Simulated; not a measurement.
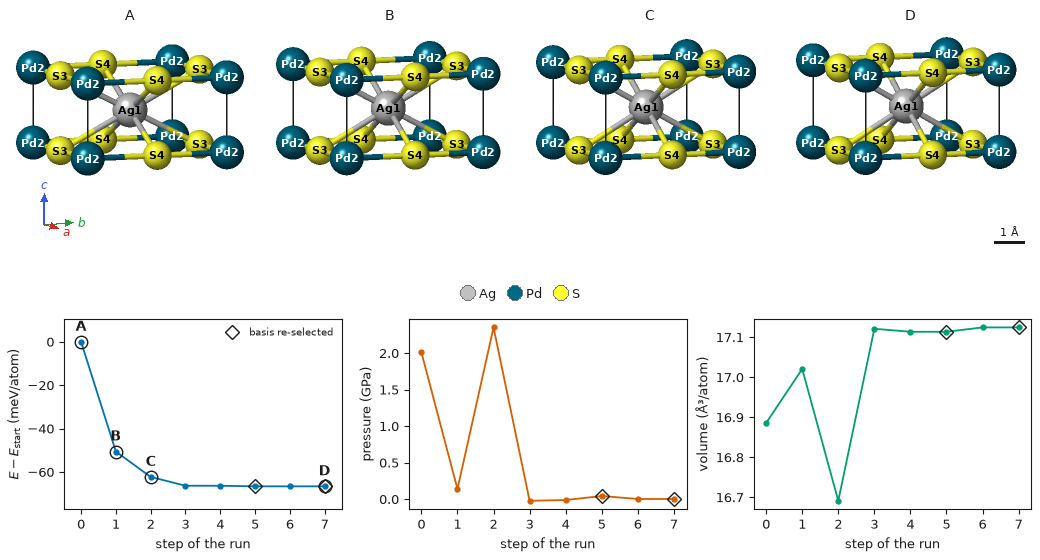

Frames of a relaxation of a crystal of AgPdS$_{2}$ (a generated structure, set up in P4/mmm), marked on the history of the run. Style: ball-and-stick. Shown: the cell of the calculation, slightly off an axis.

Computed with an electronic-structure code, DFT PBE, scalar-relativistic, plane waves, PAW; settings changed.

Input
```yaml
crystal:
  lattice:
    - [5.11423911, 0.0, 0.0]
    - [0.0, 5.11423911, 0.0]
    - [0.0, 0.0, 2.5824111]
  atoms:
    - { symbol: Ag, position: [0.5, 0.5, 0.5] }
    - { symbol: Pd, position: [0.0, 0.0, 0.0] }
    - { symbol: S, position: [0.5, 0.0, 0.0] }
    - { symbol: S, position: [0.0, 0.5, 0.0] }
basis:
  ecutwfc: 420
kpoints:
  mp_grid: { grid: [10, 10, 18] }
hamiltonian:
  xc: pbe
scf:
  occupations: { method: gaussian, width: 0.1 }
  lower_state_search: standard
  n_extra_bands: 16
output:
  forces: true
  eigenvalues: true
  stress: true
relax:
  adjacent_minimum: "off"
  f_tol: 0.01
  max_steps: 80
  cell: { stress_tol: 0.05 }
```

Run as
```bash
dft run input.yaml --threads 1 --pin off --max-ram 2048MiB --backend cpu --events-out ev --progress --plain --runs-dir out
```

> What happens along the run?

Over 5 accepted moves (7 points after the start) the energy falls by 66.6 meV per atom. All forces vanish by symmetry, so only the cell relaxes. Pressure: 2.01 GPa at the start and 0.00 GPa at the end. The SCF was repeated twice at an unchanged geometry on a basis and grid sized afresh for the cell, which shifted the energy by 0.3 meV per atom at most. The atoms keep their places relative to the cell (all moves are under 0.005 Å). The volume changes by +1.4 %, with a = b 5.114 → 4.916 Å (−3.9 %), c 2.582 → 2.834 Å (+9.7 %). Among the contacts that change: Pd2–Pd2 2.582 → 2.834 Å, Ag1–Ag1 2.582 → 2.834 Å, Pd2–S3 2.557 → 2.458 Å, Ag1–S3 2.865 → 2.837 Å. Among the angles between lasting bonds that change: Ag1–S3–Ag1 126.4° → 120.1°. The space group stays P4/mmm (No. 123). The run took 2.6 min on 1 thread of Intel(R) Xeon(R) Platinum 8488C (Sapphire Rapids) (shared host), peak memory 0.8 GiB. From step 0 to 1: volume +0.8 %, energy −50.5 meV per atom. From step 1 to 2: volume −1.9 %, energy −11.7 meV per atom. From step 2 to 7: volume +2.6 %, energy −4.3 meV per atom.

```csv
step,"E − E(0), meV/atom","pressure, GPa","volume, Å³/atom",note
0,0.00,2.01,16.886,
1,-50.52,0.14,17.021,
2,-62.24,2.35,16.691,
3,-66.28,-0.02,17.121,
4,-66.30,-0.01,17.114,
5,-66.56,0.04,17.114,"same geometry, new basis"
6,-66.57,0.00,17.125,
7,-66.57,0.00,17.125,"same geometry, new basis"
```
